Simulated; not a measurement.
# CH11FN2Si: molecular dynamics (part 5 of 5)

The same run, continued: CH11FN2Si; UHF/STO-3G. It belongs to a series of runs on one base structure; here: dynamics from the start.

Geometry of the input (Å):
```
Si -0.4953  0.6608  -1.0487
C  0.8231  -1.0598  -0.9053
H  -1.3885  -0.0857  -1.9804
H  0.1033  1.6814  -1.8963
N  -1.6566  0.8585  0.2143
H  0.7297  0.7730  1.2137
F  0.7242  1.5350  0.2792
H  0.4982  -0.8004  0.4328
N  0.5710  -0.4502  1.7211
H  0.8833  -1.0315  -1.9953
H  1.8677  -0.9654  -0.6053
H  0.4494  -2.0690  -0.7180
H  -1.5442  1.6157  0.8677
H  -2.6252  0.7416  -0.0240
H  1.3541  -0.8342  2.2238
H  -0.2942  -0.5698  2.2208
```

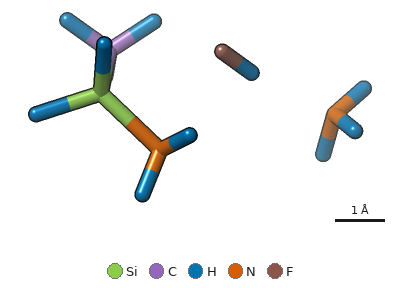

**Figure 1.** The geometry at step 134 of the log (stick view, seen at a tilt).

Trajectory as extended XYZ, continued:
```
16
Properties=species:S:1:pos:R:3:forces:R:3 step=119 time_fs=59.5 energy=-14553.64499 temperature=2273.8
Si   -0.6476    0.6745   -1.4928   -4.1859   6.2152  -1.8849
C     0.5062   -0.5715   -1.6177    4.0604  -3.9474   1.1573
H    -1.7021    0.5517   -2.5225    0.9582  -0.1207   0.9892
H    -0.0909    2.0123   -1.6915   -0.3073  -0.9900  -0.0553
N    -1.4525    0.6467    0.0337   -2.2911  -1.0555   0.4883
H     0.7328    0.6244    1.1801   -0.0595  -1.3033   1.6024
F     0.8539    1.1698    0.4397    0.9495   1.3667  -0.8930
H     0.2148   -1.1966    3.2906    0.6556   0.9051  -1.5798
N     0.7971   -0.3773    2.9297   -2.9622  -4.1003  -2.1518
H     1.0655   -0.8548   -2.5062   -0.8438   0.4780  -0.0936
H     1.2687   -0.2852   -0.8652   -0.7870  -1.1411  -0.7239
H    -0.0699   -1.4295   -1.2620    1.1743  -0.2705  -0.0674
H    -1.2596    1.3667    0.7101    0.4009   0.5645   0.0803
H    -2.4809    0.5164    0.0574    0.9742  -0.0353  -0.4208
H     1.5967   -0.5535    3.4565    3.8720  -0.2126   1.6647
H     0.3546    0.3187    3.4428   -1.6082   3.6473   1.8882
16
Properties=species:S:1:pos:R:3:forces:R:3 step=122 time_fs=61.0 energy=-14552.99659 temperature=1946.5
Si   -0.6651    0.6792   -1.5050   -2.7728   5.4787  -1.8895
C     0.5032   -0.5690   -1.6247    3.9519  -2.9081  -0.2724
H    -1.6638    0.5636   -2.5575    0.3759  -0.2038   0.7259
H    -0.0778    1.9928   -1.7278   -0.3255  -0.7731   0.0627
N    -1.4401    0.6357    0.0192   -2.3244   1.3774   3.0171
H     0.7005    0.5182    1.3660    1.3944   4.0521  -6.1077
F     0.8612    1.1617    0.4420   -0.3460  -4.0022   6.7687
H     0.2300   -1.1496    3.2864   -0.9673  -1.6007  -0.4087
N     0.8014   -0.3763    2.9628    1.1848   2.5635   3.8548
H     1.0198   -0.7416   -2.5715   -0.7532   0.1410   0.2846
H     1.2859   -0.2964   -0.9071   -0.5580  -0.9645  -0.3031
H    -0.0240   -1.4569   -1.3235    0.7406  -0.7164   0.1404
H    -1.2142    1.4266    0.7032   -0.4959  -1.8507  -1.9398
H    -2.4804    0.5346    0.0420    1.2300   0.0897  -0.3030
H     1.7220   -0.6029    3.5445   -2.5791   1.3086  -1.8590
H     0.2855    0.4127    3.5594    2.2445  -1.9915  -1.7707
16
Properties=species:S:1:pos:R:3:forces:R:3 step=125 time_fs=62.5 energy=-14552.06259 temperature=1441.6
Si   -0.6847    0.6880   -1.5187   -1.0685   3.6993  -1.1576
C     0.5073   -0.5718   -1.6322    2.4281  -2.0010  -1.8975
H    -1.6179    0.5712   -2.5775   -0.5198  -0.3051   0.0383
H    -0.0713    1.9575   -1.7629   -0.1212  -0.0856   0.1037
N    -1.4313    0.6267    0.0090   -1.4216   2.0703   3.1799
H     0.6964    0.4925    1.4299    1.5767   4.4078  -6.8743
F     0.8682    1.1494    0.4516   -0.4972  -4.3596   7.5369
H     0.2260   -1.1345    3.2724   -1.5541  -2.5168   0.2051
N     0.8072   -0.3718    3.0012    2.8522   4.9416   5.0690
H     0.9582   -0.6255   -2.6307   -0.4415  -0.2936   0.6343
H     1.2925   -0.3280   -0.9548    0.4623  -0.4641   0.5468
H     0.0381   -1.4991   -1.3825    0.3936  -0.7725   0.0966
H    -1.1784    1.4500    0.6578   -0.8045  -2.2425  -1.8906
H    -2.4555    0.5544    0.0202    0.1585   0.0515  -0.0907
H     1.7992   -0.6262    3.5971   -4.6887   1.6446  -2.6839
H     0.2599    0.4703    3.6423    3.2457  -3.7743  -2.8161
16
Properties=species:S:1:pos:R:3:forces:R:3 step=128 time_fs=64.0 energy=-14553.63894 temperature=2295.1
Si   -0.7051    0.6996   -1.5333    0.3474   1.4084  -0.2334
C     0.5156   -0.5783   -1.6430    0.6101  -1.5053  -2.7234
H    -1.5830    0.5722   -2.5968   -1.2801  -0.3768  -0.6326
H    -0.0673    1.9205   -1.7958    0.1920   0.7474   0.1078
N    -1.4246    0.6207    0.0036   -0.7791   0.6315   1.3002
H     0.7253    0.5592    1.3498    1.0424   2.7435  -4.4883
F     0.8746    1.1323    0.4696   -0.0709  -2.6444   5.1653
H     0.1931   -1.1675    3.2610    0.3277  -0.1030  -0.2325
N     0.8169   -0.3602    3.0473    0.8287   2.2023   3.8866
H     0.8875   -0.5157   -2.6764    0.0902  -0.7744   0.8211
H     1.3086   -0.3695   -0.9915    1.2347   0.0008   0.9504
H     0.1090   -1.5568   -1.4397    0.2412  -0.1265  -0.1585
H    -1.1588    1.4288    0.5748   -0.3510  -0.3393  -0.0104
H    -2.4278    0.5753   -0.0035   -1.1841  -0.0124   0.1416
H     1.7799   -0.6152    3.5944   -3.7858   1.2019  -1.7931
H     0.3017    0.4504    3.6672    2.5365  -3.0538  -2.1009
16
Properties=species:S:1:pos:R:3:forces:R:3 step=131 time_fs=65.5 energy=-14553.49526 temperature=2200.7
Si   -0.7253    0.7124   -1.5481    1.2300  -0.5433   0.0392
C     0.5253   -0.5875   -1.6586    0.0598  -1.0444  -2.1337
H    -1.5746    0.5653   -2.6285   -1.3951  -0.3425  -0.6513
H    -0.0594    1.8990   -1.8264    0.3215   1.1833   0.1263
N    -1.4194    0.6154    0.0000   -1.7779  -1.9909  -0.9951
H     0.7733    0.6721    1.1933   -1.4100  -6.5667  10.1173
F     0.8811    1.1128    0.4924    2.1743   6.6688  -9.4621
H     0.1667   -1.2032    3.2450    2.0297   2.2543  -0.4783
N     0.8278   -0.3455    3.0988   -3.0450  -2.8825  -1.9008
H     0.8189   -0.4226   -2.7050    0.7453  -1.1915   0.6997
H     1.3489   -0.4116   -1.0096    0.6570   0.1975   0.2555
H     0.1850   -1.6168   -1.5003    0.0506   0.7247  -0.3813
H    -1.1457    1.4026    0.4925    0.5630   2.6591   2.3051
H    -2.4232    0.5961   -0.0242   -1.1862   0.0224   0.3388
H     1.6860   -0.5802    3.5562    1.5142  -0.4624   0.9878
H     0.3944    0.3704    3.6508   -0.5310   1.3140   1.1330
16
Properties=species:S:1:pos:R:3:forces:R:3 step=134 time_fs=67.0 energy=-14552.67985 temperature=1765.4
Si   -0.7446    0.7248   -1.5629    1.6924  -1.6593  -0.6429
C     0.5352   -0.5986   -1.6779    0.4497  -0.3806  -1.0234
H    -1.5951    0.5512   -2.6731   -0.8450  -0.1633   0.0545
H    -0.0452    1.9018   -1.8541    0.0810   0.9088   0.2226
N    -1.4169    0.6076   -0.0047   -2.6474  -1.0445  -0.4639
H     0.7959    0.6603    1.2301   -0.9598  -5.2030   8.2463
F     0.8898    1.1001    0.5057    1.6794   5.3176  -7.6024
H     0.1810   -1.1939    3.2195    1.8446   2.3843  -0.2101
N     0.8340   -0.3352    3.1471   -5.5865  -6.3595  -8.6910
H     0.7663   -0.3548   -2.7190    1.3373  -1.4127   0.2944
H     1.4024   -0.4495   -1.0228   -0.5745   0.3032  -0.7660
H     0.2618   -1.6620   -1.5688   -0.3101   1.1346  -0.4114
H    -1.1229    1.4268    0.4549    0.1781   1.8595   1.9143
H    -2.4422    0.6174   -0.0378   -0.0568   0.1204   0.4522
H     1.6292   -0.5567    3.5401    7.7044  -2.4491   3.5173
H     0.4735    0.3230    3.6620   -3.9868   6.6435   5.1094
16
Properties=species:S:1:pos:R:3:forces:R:3 step=138 time_fs=69.0 energy=-14552.96708 temperature=1924.0
Si   -0.7682    0.7393   -1.5836    2.2262  -2.1725  -1.7358
C     0.5496   -0.6141   -1.7065    0.5425   0.8549  -0.5606
H    -1.6478    0.5281   -2.7273    0.0673   0.1512   1.1042
H    -0.0259    1.9325   -1.8830   -0.5566  -0.0232   0.3873
N    -1.4197    0.5958   -0.0113   -2.2272   3.0014   1.8491
H     0.8013    0.5106    1.4873    0.8432   3.6682  -6.2976
F     0.9041    1.0904    0.5136   -0.0352  -3.5724   7.0254
H     0.2470   -1.1199    3.1817   -1.9592  -2.2304   0.5465
N     0.8319   -0.3330    3.1946    3.1245   3.8808   0.0775
H     0.7418   -0.3111   -2.7297    1.7165  -1.3032  -0.2934
H     1.4529   -0.4892   -1.0660   -1.2462   0.5205  -1.0441
H     0.3520   -1.6866   -1.6729   -0.8963   0.6492  -0.1690
H    -1.0928    1.5037    0.4593   -1.2151  -2.1323  -0.2593
H    -2.4670    0.6498   -0.0411    0.8583   0.1029   0.3983
H     1.7559   -0.5916    3.6107   -1.0164  -0.1084  -0.5118
H     0.4723    0.4320    3.8122   -0.2264  -1.2868  -0.5166
16
Properties=species:S:1:pos:R:3:forces:R:3 step=141 time_fs=70.5 energy=-14551.63070 temperature=1203.3
Si   -0.7840    0.7483   -1.6005    2.6131  -2.4519  -1.8391
C     0.5615   -0.6242   -1.7293   -0.2431   1.7742  -1.3510
H    -1.6879    0.5137   -2.7429    0.4106   0.3096   1.3912
H    -0.0237    1.9574   -1.8954   -0.8953  -0.5174   0.4348
N    -1.4259    0.5916   -0.0134   -1.6228   3.7920   2.0274
H     0.8231    0.4726    1.5516    0.8009   4.1509  -7.0104
F     0.9149    1.0793    0.5272   -0.0357  -4.0688   7.7645
H     0.2603   -1.1043    3.1648   -2.7703  -3.2399   0.7168
N     0.8338   -0.3268    3.2282    6.2967   6.9899   3.5787
H     0.7653   -0.3112   -2.7435    1.5771  -0.9910  -0.4521
H     1.4620   -0.5064   -1.1233   -0.6024   0.6576  -0.2458
H     0.3985   -1.6877   -1.7557   -1.2011  -0.0570   0.1266
H    -1.0966    1.5191    0.4622   -1.2287  -2.8033  -0.6228
H    -2.4669    0.6767   -0.0335    0.5120  -0.0408   0.2639
H     1.8555   -0.6287    3.6645   -4.7629   0.9974  -1.8447
H     0.4525    0.5091    3.9315    1.1519  -4.5016  -2.9380
16
Properties=species:S:1:pos:R:3:forces:R:3 step=144 time_fs=72.0 energy=-14552.86812 temperature=1872.6
Si   -0.7977    0.7553   -1.6189    2.8760  -2.8860  -1.1823
C     0.5730   -0.6311   -1.7546   -1.3701   2.1690  -2.7376
H    -1.7199    0.5058   -2.7295    0.3428   0.3448   1.1289
H    -0.0403    1.9718   -1.8986   -0.9294  -0.5721   0.3794
N    -1.4347    0.5931   -0.0126   -1.1954   2.2862   0.7107
H     0.8615    0.5217    1.4686    0.4123   2.7958  -4.7341
F     0.9257    1.0637    0.5496    0.2203  -2.7021   5.3687
H     0.2211   -1.1489    3.1639    0.3332   0.9127   1.1215
N     0.8447   -0.3109    3.2669    3.0094   2.4176   2.7328
H     0.8223   -0.3325   -2.7665    1.0934  -0.6104  -0.2898
H     1.4589   -0.5097   -1.1852    0.5130   0.6488   0.9355
H     0.4196   -1.6893   -1.8356   -1.2487  -0.3134   0.4882
H    -1.1253    1.4780    0.4536   -0.2945  -1.1138   0.2449
H    -2.4566    0.7026   -0.0202   -0.3811  -0.2310   0.0937
H     1.8586   -0.6458    3.6812   -4.5736   1.1244  -1.4758
H     0.4555    0.4945    3.9916    1.1923  -4.2704  -2.7849
16
Properties=species:S:1:pos:R:3:forces:R:3 step=147 time_fs=73.5 energy=-14553.23750 temperature=2059.4
Si   -0.8093    0.7601   -1.6381    3.0915  -3.3608   0.1363
C     0.5820   -0.6342   -1.7848   -1.5332   2.0224  -3.6486
H    -1.7451    0.5051   -2.6926   -0.1180   0.2452   0.4085
H    -0.0765    1.9746   -1.8938   -0.6648  -0.1824   0.2018
N    -1.4454    0.5978   -0.0108   -1.5372  -0.7759  -1.5759
H     0.9080    0.6193    1.3033   -0.4031  -5.6813   9.5851
F     0.9368    1.0457    0.5770    0.8571   5.7548  -9.0813
H     0.1867   -1.1773    3.1864    2.3249   3.4642   1.0990
N     0.8601   -0.2911    3.3094   -1.6092  -2.3520  -1.5235
H     0.9025   -0.3669   -2.7954    0.3978  -0.2513   0.0384
H     1.4653   -0.4994   -1.2280    0.7047   0.3759   1.5195
H     0.4142   -1.6965   -1.9050   -1.0437   0.0666   0.8891
H    -1.1593    1.4158    0.4519    1.2189   2.0524   1.9481
H    -2.4541    0.7235   -0.0050   -0.9739  -0.4193  -0.0899
H     1.7690   -0.6405    3.6681   -0.6119   0.0433   0.1530
H     0.4823    0.3926    3.9955   -0.1001  -1.0018  -0.0594
16
Properties=species:S:1:pos:R:3:forces:R:3 step=150 time_fs=75.0 energy=-14552.86881 temperature=1867.0
Si   -0.8184    0.7624   -1.6572    3.1726  -3.7124   1.5394
C     0.5885   -0.6336   -1.8214   -0.3250   1.8579  -3.3665
H    -1.7731    0.5096   -2.6470   -0.7260   0.0740  -0.4381
H    -0.1267    1.9739   -1.8848   -0.2188   0.4616  -0.0490
N    -1.4584    0.6017   -0.0112   -1.6114  -1.0796  -2.0649
H     0.9485    0.6061    1.3253   -0.0713  -5.4033   9.2079
F     0.9488    1.0336    0.5951    0.4617   5.4778  -8.7381
H     0.1988   -1.1358    3.2315    2.0806   2.9751   0.3894
N     0.8731   -0.2747    3.3491   -5.4279  -4.4471  -8.4075
H     0.9912   -0.4069   -2.8237   -0.2971   0.0414   0.3033
H     1.4845   -0.4815   -1.2398   -0.4899  -0.1307   1.0898
H     0.3866   -1.7021   -1.9554   -0.7144   0.5882   1.1833
H    -1.1692    1.3924    0.4892    1.4530   2.1639   1.9061
H    -2.4710    0.7356    0.0084   -0.6531  -0.4690  -0.2480
H     1.6726   -0.6374    3.6600    6.1526  -2.5337   2.5319
H     0.5037    0.2736    4.0037   -2.7855   4.1359   5.1609
```

Summary:

```json
{"quantity": "outcome", "value": "finished"}
{"quantity": "mean temperature over the second half", "value": "1829 K"}
{"quantity": "trajectory", "value": "150 steps, 75 fs"}
{"quantity": "ensemble", "value": "nve"}
{"quantity": "temperature in the input", "value": "600.0 K"}
{"quantity": "time step", "value": "0.5 fs"}
{"quantity": "potential energy (last step)", "value": "−14552.8688 eV"}
{"quantity": "mean-field energy (last step)", "value": "−14552.8688 eV"}
{"quantity": "largest force (length of the vector) (last step)", "value": "10.951 eV/Å"}
{"quantity": "wall time", "value": "2.3 min"}
{"quantity": "peak memory", "value": "0.11 GiB"}
```

Notes:

So short a trajectory is not equilibrated.

Hardware used: one thread of Arm Neoverse V2. The host was shared with other jobs. The program was a development build.
